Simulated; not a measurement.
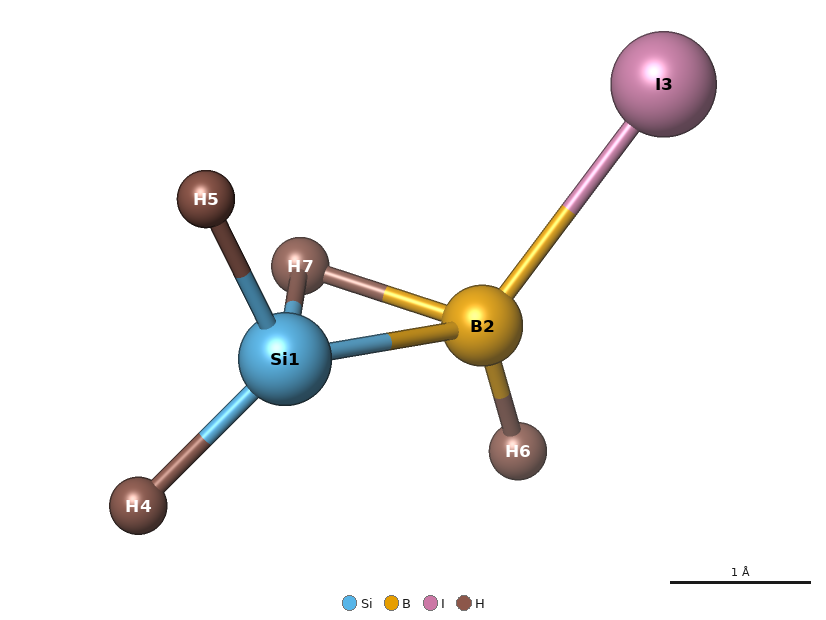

Atoms carry their numbers in the input. The geometry was computed by an optimisation with PBE-D4/def2-SVP. No frequency run is at hand to confirm it as a minimum.

### Which bond is the longest?

B2–I3, 2.165 Å.

### What is the dihedral angle I3–B2–H7–Si1?

117° in size, that is anticlinal.

The calculation behind this (7 atoms in its input) needed 20 s on 2 threads of Arm Neoverse V1. The host was shared with other jobs. The program was a development build.
